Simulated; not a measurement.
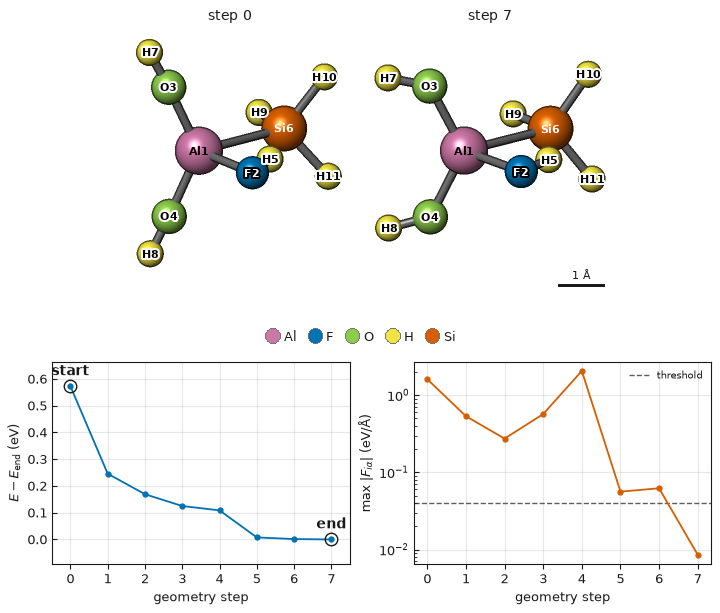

First and last geometry of a constrained relaxation of AlSiH₆O₂F, with the history of the run. Style: ball-and-stick. Shown from a free direction.

The reaction that was planned forms Al1–Si6, F2–H5 and breaks Al1–F2, H5–Si6 (atoms numbered from 1 in input order).

Theory: RKS PBE0-D4/def2-SVP. (held fixed: the distance between atoms 1 (Al) and 6 (Si), the distance between atoms 2 (F) and 5 (H), the distance between atoms 1 (Al) and 2 (F), the distance between atoms 5 (H) and 6 (Si), counting from 1; force threshold 0.04 eV/Å; at most 150 steps)

Read the history and describe the run.

It converged. The largest moves after the best rigid fit, 0.77 Å, are those of H7 and H8. By element the largest moves are H 0.77 Å, F 0.21 Å, Si 0.14 Å, Al 0.11 Å, O 0.04 Å. Among the contacts that change: Al1–O3 1.647 → 1.699 Å, Si6–H9 1.473 → 1.502 Å, Si6–H10 1.479 → 1.497 Å, O3–H7 0.945 → 0.956 Å. Bond angles that change, for instance: Al1–O3–H7 175.9° → 130.1°, Al1–F2–H5 58.6° → 75.2°, Al1–Si6–H9 107.6° → 95.4°. Over 7 geometry steps the energy falls by 0.572 eV. Largest force component left free by the constraints: 1.6 eV/Å at the start, 0.0086 eV/Å at the end.

```json
{"step": "0", "E − E(0), eV": "0.0000", "largest force component, eV/Å": "1.6100"}
{"step": "1", "E − E(0), eV": "-0.3268", "largest force component, eV/Å": "0.5344"}
{"step": "2", "E − E(0), eV": "-0.4034", "largest force component, eV/Å": "0.2739"}
{"step": "3", "E − E(0), eV": "-0.4475", "largest force component, eV/Å": "0.5696"}
{"step": "4", "E − E(0), eV": "-0.4638", "largest force component, eV/Å": "2.0630"}
{"step": "5", "E − E(0), eV": "-0.5648", "largest force component, eV/Å": "0.0563"}
{"step": "6", "E − E(0), eV": "-0.5710", "largest force component, eV/Å": "0.0622"}
{"step": "7", "E − E(0), eV": "-0.5725", "largest force component, eV/Å": "0.0086"}
```

Time and hardware: the PBE0-D4/def2-SVP run behind this (11 atoms in its input) took 4.9 s of wall time on 8 threads of Intel Xeon 6975P-C. Command: `dft run in.yaml --threads 8 --pin off --events-out ev --progress --plain --max-ram 19148MiB`. The host was shared, and the program was a development build.
